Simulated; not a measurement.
# BH (charge -1): vertical spin-state energies, by script

Which spin state of BH (charge -1) lies lowest at this geometry? Wanted for BH (charge -1): vertical spin-state energies.

Program: the Python package of the program. Level of theory: PBE/def2-SVP. These are calculated values, not measurements.

### 1 The system

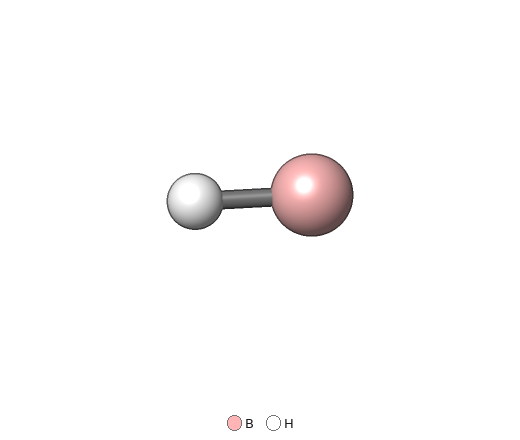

The starting structure, viewed from a chosen angle; boron pink, hydrogen white.

No structure file is read: the coordinates are typed or built in the script.

### 2 Script

Input file spin.py:

```python
'''Vertical spin-state energies of BH(-).'''

import logging
import sys

import dft as az

logging.basicConfig(stream=sys.stdout, format='%(levelname)s %(message)s')
logger = logging.getLogger('dft_job')
logger.setLevel(logging.INFO)

geometry_ang = [
    ('B', [0.0, 0.0, 0.0]),
    ('H', [0.0, 0.0, 1.235]),
]
mol = az.Crystal.molecule()
for symbol, xyz in geometry_ang:
    mol = mol.atom(symbol, xyz)

job = (
    mol.calculation()
    .basis(gaussian='def2-SVP')
    .functional('pbe')
    .charge(-1)
)
found = {}
for unpaired in [1, 3]:
    data = job.spin('collinear', total=unpaired).run(threads=1).report
    s = unpaired / 2
    found[unpaired] = data['free_energy_ev']
    logger.info(f'2S+1 = {unpaired + 1}: E = {found[unpaired]:.5f} eV, <S^2> = {abs(data["mean_field"]["state"]["spin_squared"]):.3f} (pure state {s * (s + 1):.2f})')
lowest = min(found, key=found.get)
for unpaired, e in found.items():
    logger.info(f'multiplicity {unpaired + 1}: {23.060548 * (e - found[lowest]):.1f} kcal/mol above the lowest')
```

### 3 The input behind the calls

The engine receives this input (first run):

```yaml
crystal:
  periodic: [false, false, false]
  atoms:
    - { symbol: B, position_ang: [0.0, 0.0, 0.0] }
    - { symbol: H, position_ang: [0.0, 0.0, 1.235] }
basis:
  gaussian:
    orbitals: def2-SVP
hamiltonian:
  xc: pbe
magnetization:
  spin_polarized: true
  initial_magnetization: 1.0
total_charge: -1.0
```

### 4 Launch

On the command line:

```
$ python spin.py
```

Output:

```text
INFO 2S+1 = 2: E = -685.78035 eV, <S^2> = 0.845 (pure state 0.75)
INFO 2S+1 = 4: E = -685.26047 eV, <S^2> = 3.752 (pure state 3.75)
INFO multiplicity 2: 0.0 kcal/mol above the lowest
INFO multiplicity 4: 12.0 kcal/mol above the lowest
```

Run time: 1.2 s. Hardware: 1 thread of Arm Neoverse V2, shared host; peak memory 0.13 GiB.

### 5 What changed from run to run

The engine's inputs for the other runs:

Run 2, against run 1:

```diff
@@ -13 +13 @@
-  initial_magnetization: 1.0
+  initial_magnetization: 3.0
```

### 6 What each run gave

One row for each of the 2 runs:

```csv
run,2S+1,energy from run 1 (eV),<S²>,SCF cycles,CPU time (s)
1,2,0.0000,0.84,61,0.61
2,4,0.5199,3.75,14,0.17
```

### 7 Summary of results

| quantity | value |
| --- | --- |
| runs compared | 2 |
| lowest | run 1 (2S+1 = 2) |
| next above it by | 0.520 eV |

In words: In order: multiplicity 2 (+0.00 eV) and multiplicity 4 (+0.52 eV), all at the one geometry. The geometry is a force-field or estimated start, not a minimum of this method, and the basis set is short of its limit. All parts are taken at fixed geometry, without zero-point energy. The species is open-shell (spin multiplicity 2). Anions want diffuse functions, which this basis lacks.
